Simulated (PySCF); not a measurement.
# C$_{4}$H$_{10}$B$_{2}$Si (SMILES B[SiH2]BCC#CC): what the fields show

Input file:

```
{"job": {"kind": "uv", "xc": "CAM-B3LYP", "basis": "def2-SVPD", "nstates": 8, "ntriplets": 3}, "charge": 0, "multiplicity": 1}
B      2.174969     0.973700     0.838475
Si     1.655263     0.791797    -1.035019
B      1.174220    -1.094075    -1.325537
C     -0.235312    -1.673310    -0.920830
C     -1.070597    -0.829140    -0.087005
C     -1.746794    -0.136960     0.620108
C     -2.565947     0.703893     1.468348
H      1.398151     1.275630     1.659426
H      3.258132     0.716047     1.201832
H      0.546866     1.690612    -1.427567
H      2.724753     1.212973    -1.973408
H      1.931025    -1.862186    -1.792806
H     -0.144905    -2.655573    -0.440199
H     -0.774640    -1.865214    -1.859596
H     -3.583042     0.754172     1.078710
H     -2.596951     0.297949     2.479920
H     -2.152189     1.711715     1.505238
```

Run with:

```sh
OMP_NUM_THREADS=1 python probes_run.py task.json out
```

Geometry: GFN2-xTB.

Theory: CAM-B3LYP/def2-SVPD, SCF density, gas phase (PySCF).

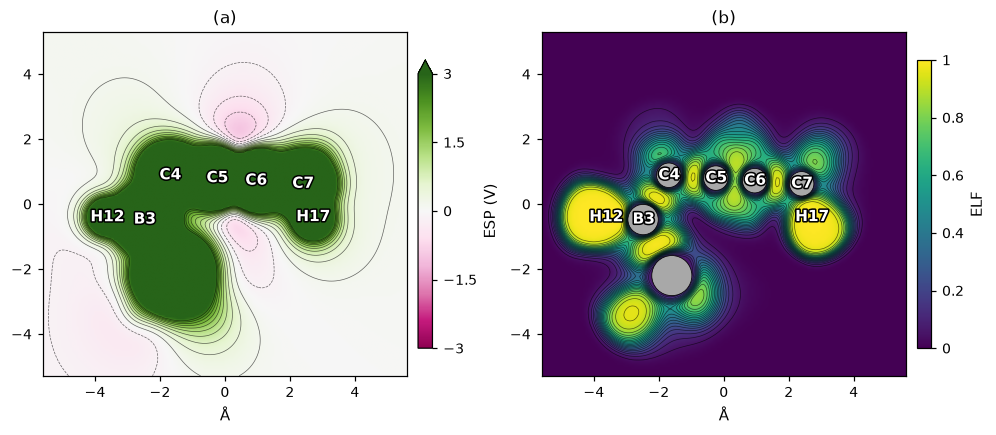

Figure 1. (a) molecular electrostatic potential; (b) ELF on the plane of atoms B3, C4 and C5. Grey discs cover the atomic cores in the ELF map.

### Describe what can be read from this map.

The plane passes through B, C and H nuclei.
C–C (1.20 Å): the ELF peaks at about 0.80 between the atoms (a short, multiple covalent bond).
C–B (1.58 Å): the ELF peaks at about 1 between the atoms, as expected for localised, covalent bonding.
C–H (1.09 Å): the ELF climbs to about 1 towards the hydrogen, as it does in any bond to H (a covalent bond by its length).
B–H (1.18 Å): the ELF climbs to about 1 towards the hydrogen; a covalent bond by its length.
In this plane, outside the dense part of the molecule, the potential is most negative (−1.0 V) near C6.

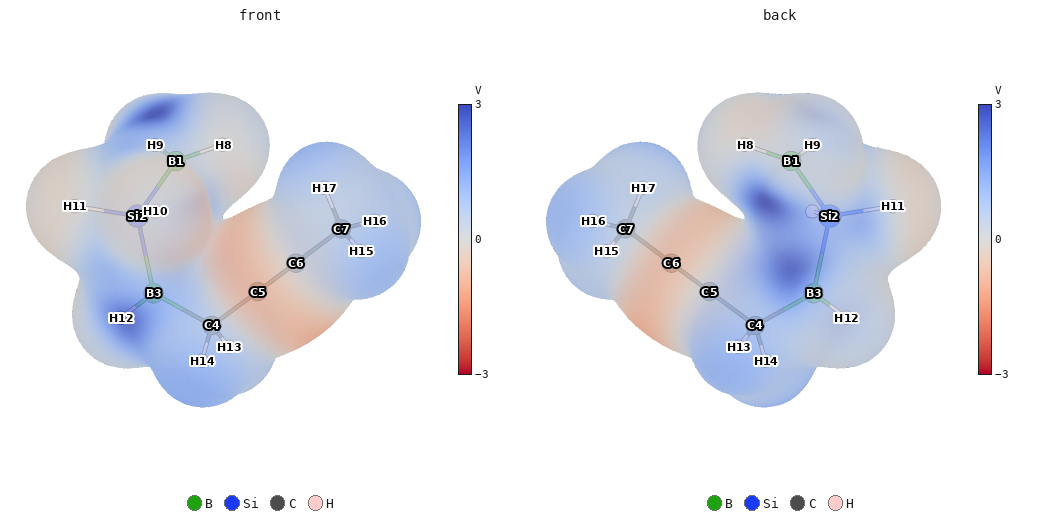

Figure 2. The molecular electrostatic potential painted on the density surface at 0.004 e/bohr³, seen from the front and from behind; red is negative and blue positive.

### Describe the electrostatic potential map.

The most negative region (about −0.9 V) lies over C5 and C6, the most positive (about +2.8 V) over B1 and B3.

Time and hardware: the TDDFT CAM-B3LYP/def2-SVPD run behind this (17 atoms in its input) took 97 s of wall time on one thread of Arm Neoverse N1, with a peak memory of 1 GiB. The host was shared with other jobs.
